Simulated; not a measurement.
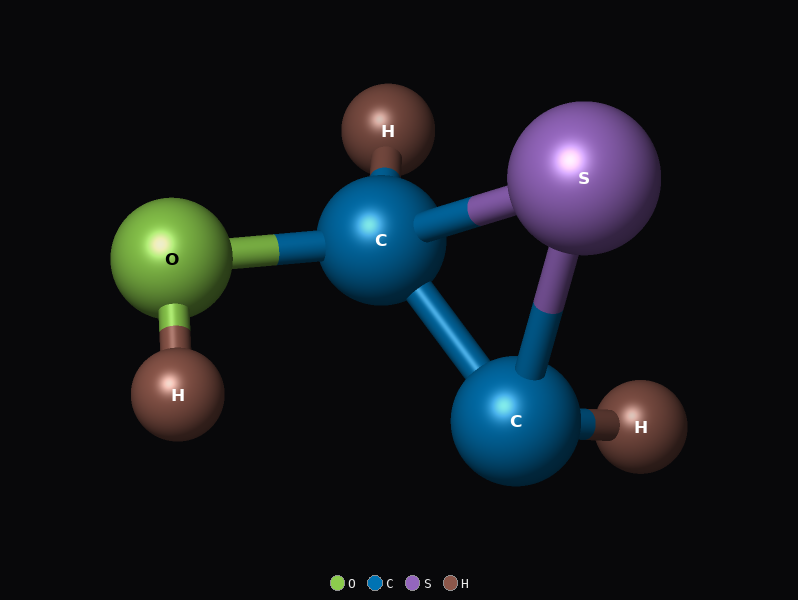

A ball-and-stick model of a molecule. Every bond is drawn as one stick, whatever its order.

The species has charge −1 and is a spin singlet. The geometry was computed by an optimisation with PBE-D4/def2-SVPD. No frequency run is at hand to confirm it as a minimum.

Identify the structure.

Formula C2H3OS(-). The point group is C1. Coordination, clear cases only: 1 O bent; 1 C trigonal pyramidal.

Timing: the calculation behind this (7 atoms in its input) needed 16 s (wall time) on 2 threads of Arm Neoverse V2. The host was shared with other jobs. The program was a development build.
